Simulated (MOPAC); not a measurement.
## C$_{2}$H$_{7}$FO$_{2}$Sn: property calculation (part 1 of 2)

System: C$_{2}$H$_{7}$FO$_{2}$Sn, SMILES C[O][Sn]([CH3])([OH])[F].
Method: PM3, closed shell, COSMO solvent (MOPAC 23.2.5).

The geometry: force field.

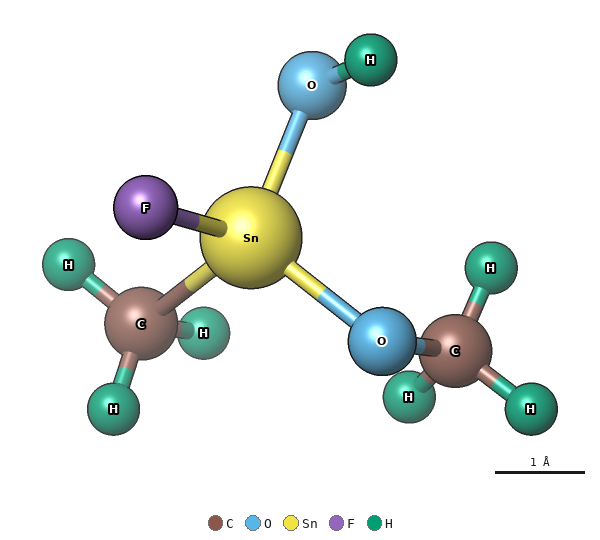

Figure 1. The input geometry (ball-and-stick view, seen at a tilt). Sticks mark near contacts. Bond lengths as drawn: C–H 1.05 to 1.14 Å, C–O 1.42 Å, C–Sn 2.23 Å, F–Sn 1.96 Å, H–O 1.04 Å and O–Sn 1.96 to 1.98 Å.

Input (job.mop)
```
PM3 RSOLV=2.0 1SCF SHIFT=100 ITRY=50 BONDS EPS=1.5 NSPA=252 LOCALIZE THREADS=1 AUX(PRECISION=6)
C2H7FO2Sn
C[O][Sn]([CH3])([OH])[F]
C     0.000000  0    0.000000  0    0.000000  0   0   0   0
O     1.419394  1    0.000000  0    0.000000  0   1   0   0
Sn    1.962810  1  104.865240  1    0.000000  0   2   1   0
C     2.230791  1  110.951490  1   65.232330  1   3   2   1
O     1.980002  1  110.702630  1  -55.142330  1   3   2   1
F     1.964751  1  109.992330  1 -176.603620  1   3   2   1
H     1.092342  1  111.146140  1  -65.450190  1   1   2   3
H     1.053530  1  114.733540  1 -126.994640  1   1   7   2
H     1.140606  1  107.740740  1  121.648540  1   1   8   7
H     1.077550  1  107.319120  1  177.254290  1   4   3   2
H     1.109600  1  112.605320  1 -113.321240  1   4  10   3
H     1.088319  1  113.889100  1 -129.111570  1   4  10  11
H     1.042595  1  101.670750  1  -50.201640  1   5   3   2
```

Run on 1 thread of Arm Neoverse N1, 54 GiB of memory available, shared host.

Command:
```bash
mopac job.mop
```

What the program printed
```
MOPAC v23.2.5
PM3 CALCULATION RESULTS

 *  PM3        - The PM3 Hamiltonian to be used
 *  EPS=1.5    - USE COSMO IMPLICIT SOLVATION MODEL
 *  RSOLV=  2.000
 *  NSPA=  252
 *  1SCF       - DO 1 SCF AND THEN STOP
 *  THREADS=1  - MULTI-THREADING NOT USED
 *  SHIFT      - A DAMPING FACTOR OF  100.00 DEFINED
 *  ITRY=      - DO A MAXIMUM OF    50 ITERATIONS FOR SCF
 *  AUX        - OUTPUT AUXILIARY INFORMATION
 *  BONDS      - FINAL BOND-ORDER MATRIX TO BE PRINTED
 *  LOCALIZE   - LOCALIZED ORBITALS TO BE PRINTED
PM3 RSOLV=2.0 1SCF SHIFT=100 ITRY=50 BONDS EPS=1.5 NSPA=252 LOCALIZE THREADS=1 AUX(PRECISION=6)
 C2H7FO2Sn
 C[O][Sn]([CH3])([OH])[F]
  ATOM    CHEMICAL      BOND LENGTH      BOND ANGLE     TWIST ANGLE
 NUMBER    SYMBOL       (ANGSTROMS)      (DEGREES)       (DEGREES)
   (I)                     NA:I           NB:NA:I       NC:NB:NA:I       NA    NB    NC
     1       C          0.00000000       0.0000000       0.0000000        0     0     0
     2       O          1.41939400  *    0.0000000       0.0000000        1     0     0
     3      Sn          1.96281000  *  104.8652400  *    0.0000000        2     1     0
     4       C          2.23079100  *  110.9514900  *   65.2323300  *     3     2     1
     5       O          1.98000200  *  110.7026300  *  -55.1423300  *     3     2     1
     6       F          1.96475100  *  109.9923300  * -176.6036200  *     3     2     1
     7       H          1.09234200  *  111.1461400  *  -65.4501900  *     1     2     3
     8       H          1.05353000  *  114.7335400  * -126.9946400  *     1     7     2
     9       H          1.14060600  *  107.7407400  *  121.6485400  *     1     8     7
    10       H          1.07755000  *  107.3191200  *  177.2542900  *     4     3     2
    11       H          1.10960000  *  112.6053200  * -113.3212400  *     4    10     3
    12       H          1.08831900  *  113.8891000  * -129.1115700  *     4    10    11
    13       H          1.04259500  *  101.6707500  *  -50.2016400  *     5     3     2

          CARTESIAN COORDINATES

    NO.       ATOM           X           Y           Z

     1         C          0.0000      0.0000      0.0000
     2         O          1.4194      0.0000      0.0000
     3        Sn          1.9229      1.8971      0.0000
     4         C          1.2840      2.8920      1.8917
     5         O          1.0794      2.8452     -1.5198
     6         F          3.8767      2.0735     -0.1094
     7         H         -0.3941      0.4233      0.9267
     8         H         -0.3780      0.4381     -0.8804
     9         H         -0.2436     -1.1138     -0.0337
    10         H          1.6303      3.9116      1.8507
    11         H          0.1774      2.8161      1.8646
    12         H          1.7151      2.3125      2.7058
    13         H          1.3272      2.2241     -2.3197

           Empirical Formula: C2 H7 O2 Sn F  =    13 atoms

      MOLECULAR POINT GROUP   :   C1

      RHF CALCULATION, NO. OF DOUBLY OCCUPIED LEVELS = 19

 -------------------------------------------------------------------------------
 PM3 RSOLV=2.0 1SCF SHIFT=100 ITRY=50 BONDS EPS=1.5 NSPA=252 LOCALIZE THREADS=1 AUX(PRECISION=6)
 C2H7FO2Sn
 C[O][Sn]([CH3])([OH])[F]

     1SCF WAS SPECIFIED, SO BFGS WAS NOT USED
     SCF FIELD WAS ACHIEVED

                              PM3 CALCULATION

          FINAL HEAT OF FORMATION =       -139.66700 KCAL/MOL =    -584.36671 KJ/MOL
          VAN DER WAALS AREA      =        156.62 SQUARE ANGSTROMS

          DIELECTRIC ENERGY       =         -0.10017 EV
          COSMO AREA              =        156.62 SQUARE ANGSTROMS
          COSMO VOLUME            =        152.54 CUBIC ANGSTROMS

          IONIZATION POTENTIAL    =         11.027056 EV
          HOMO LUMO ENERGIES (EV) =        -11.027 -1.446
          NO. OF FILLED LEVELS    =         19
          MOLECULAR WEIGHT        =        200.7645         POINT GROUP:  C1

          MOLECULAR DIMENSIONS (Angstroms)

            Atom       Atom       Distance
            H    10    H     9     5.68478
            H    13    H    12     4.68074
            F     6    H    11     3.86259

          SCF CALCULATIONS        =          2

          WALL-CLOCK TIME         =      0.039 SECONDS
          COMPUTATION TIME        =      0.033 SECONDS

  ATOM    CHEMICAL      BOND LENGTH      BOND ANGLE     TWIST ANGLE
 NUMBER    SYMBOL       (ANGSTROMS)      (DEGREES)       (DEGREES)
   (I)                     NA:I           NB:NA:I       NC:NB:NA:I       NA    NB    NC
     1       C          0.00000000       0.0000000       0.0000000        0     0     0
     2       O          1.41939400  *    0.0000000       0.0000000        1     0     0
     3      Sn          1.96281000  *  104.8652400  *    0.0000000        2     1     0
     4       C          2.23079100  *  110.9514900  *   65.2323300  *     3     2     1
     5       O          1.98000200  *  110.7026300  *  -55.1423300  *     3     2     1
     6       F          1.96475100  *  109.9923300  * -176.6036200  *     3     2     1
     7       H          1.09234200  *  111.1461400  *  -65.4501900  *     1     2     3
     8       H          1.05353000  *  114.7335400  * -126.9946400  *     1     7     2
     9       H          1.14060600  *  107.7407400  *  121.6485400  *     1     8     7
    10       H          1.07755000  *  107.3191200  *  177.2542900  *     4     3     2
    11       H          1.10960000  *  112.6053200  * -113.3212400  *     4    10     3
    12       H          1.08831900  *  113.8891000  * -129.1115700  *     4    10    11
    13       H          1.04259500  *  101.6707500  *  -50.2016400  *     5     3     2

                             CARTESIAN COORDINATES

   1    C        0.000000000     0.000000000     0.000000000
   2    O        1.419394000     0.000000000     0.000000000
   3   Sn        1.922945973     1.897118474     0.000000000
   4    C        1.284021445     2.892009871     1.891664622
   5    O        1.079371505     2.845232001    -1.519825903
   6    F        3.876701409     2.073530865    -0.109383990
   7    H       -0.394060185     0.423289996     0.926689373
   8    H       -0.378006637     0.438051708    -0.880424411
   9    H       -0.243573038    -1.113785875    -0.033693422
  10    H        1.630344132     3.911567072     1.850704723
  11    H        0.177353366     2.816067210     1.864634384
  12    H        1.715087415     2.312488725     2.705774944
  13    H        1.327214659     2.224063605    -2.319655840

           Empirical Formula: C2 H7 O2 Sn F  =    13 atoms

      MOLECULAR POINT GROUP   :   C1

                  EIGENVALUES
 -37.41956 -35.16625 -29.24627 -26.58418 -20.17477 -17.57730 -16.82643 -16.31331
 -15.79470 -15.73761 -15.38836 -15.21621 -14.54092 -14.36806 -13.56466 -12.76946
 -12.11803 -11.65063 -11.02706  -1.44582   0.37827   0.63298   0.79822   3.15163
   3.57616   3.72005   3.80941   3.88584   4.04565   4.10035   4.53370

              NET ATOMIC CHARGES AND DIPOLE CONTRIBUTIONS

  ATOM NO.   TYPE          CHARGE      No. of ELECS.   s-Pop       p-Pop
    1          C           0.060702        3.9393     1.12618     2.81312
    2          O          -0.544469        6.5445     1.85042     4.69405
    3         Sn           1.306256        2.6937     1.05516     1.63859
    4          C          -0.367219        4.3672     1.19682     3.17040
    5          O          -0.582399        6.5824     1.82868     4.75372
    6          F          -0.419036        7.4190     1.70852     5.71052
    7          H           0.029115        0.9709     0.97088
    8          H           0.026771        0.9732     0.97323
    9          H           0.050995        0.9490     0.94900
   10          H           0.081825        0.9182     0.91818
   11          H           0.073139        0.9269     0.92686
   12          H           0.078404        0.9216     0.92160
   13          H           0.205917        0.7941     0.79408
 DIPOLE           X         Y         Z       TOTAL
 POINT-CHG.    -2.236     0.109     1.250     2.564
 HYBRID        -0.076    -0.414    -0.558     0.699
 SUM           -2.312    -0.305     0.692     2.432

          ATOMIC ORBITAL ELECTRON POPULATIONS

     Atom    s        px        py        pz
    1  C   1.12618   0.82143   1.02109   0.97061
    2  O   1.85042   1.21397   1.53591   1.94416
    3 Sn   1.05516   0.52353   0.50263   0.61242
    4  C   1.19682   1.04653   1.05465   1.06922
    5  O   1.82868   1.81995   1.59616   1.33760
    6  F   1.70852   1.76899   1.96840   1.97313
    7  H   0.97088
    8  H   0.97323
    9  H   0.94900
   10  H   0.91818
   11  H   0.92686
   12  H   0.92160
   13  H   0.79408

          BONDING CONTRIBUTION OF EACH M.O.

  1.0854  0.7909  1.8215  1.3926  1.3749  1.3769  1.6563  1.3436  1.5764  0.6095
  0.3678  0.2671  1.8912  1.9506  1.1766  0.3143  1.2639  1.0985  1.4800 -2.4011
 -1.6870 -1.4581 -1.5464 -2.0801 -1.9871 -1.9211 -1.9826 -1.9643 -1.9600 -1.9580
 -1.8922

            (VALENCIES)   BOND ORDERS

     1  C     (3.942)     2  O 0.985     9  H 0.976     8  H 0.975     7  H 0.974     3 Sn 0.020

     2  O     (1.910)     1  C 0.985     3 Sn 0.772     5  O 0.052     4  C 0.046     6  F 0.023     7  H 0.015
                          8  H 0.013

     3 Sn     (3.331)     4  C 0.883     5  O 0.814     6  F 0.792     2  O 0.772     1  C 0.020     9  H 0.014

     4  C     (3.939)    12  H 0.981    11  H 0.981    10  H 0.980     3 Sn 0.883     2  O 0.046     6  F 0.030
                          5  O 0.028

     5  O     (1.882)    13  H 0.941     3 Sn 0.814     2  O 0.052     6  F 0.039     4  C 0.028

     6  F     (0.897)     3 Sn 0.792     5  O 0.039     4  C 0.030     2  O 0.023

     7  H     (0.999)     1  C 0.974     2  O 0.015

     8  H     (0.999)     1  C 0.975     2  O 0.013

     9  H     (0.997)     1  C 0.976     3 Sn 0.014

    10  H     (0.993)     4  C 0.980

    11  H     (0.995)     4  C 0.981

    12  H     (0.994)     4  C 0.981

    13  H     (0.958)     5  O 0.941

          NUMBER OF ITERATIONS =  12
          LOCALIZATION VALUE =  13.081796697

  NUMBER OF CENTERS  LMO ENERGY     COMPOSITION OF ORBITALS
                                    (AS PERCENT OF THE LMO)
```
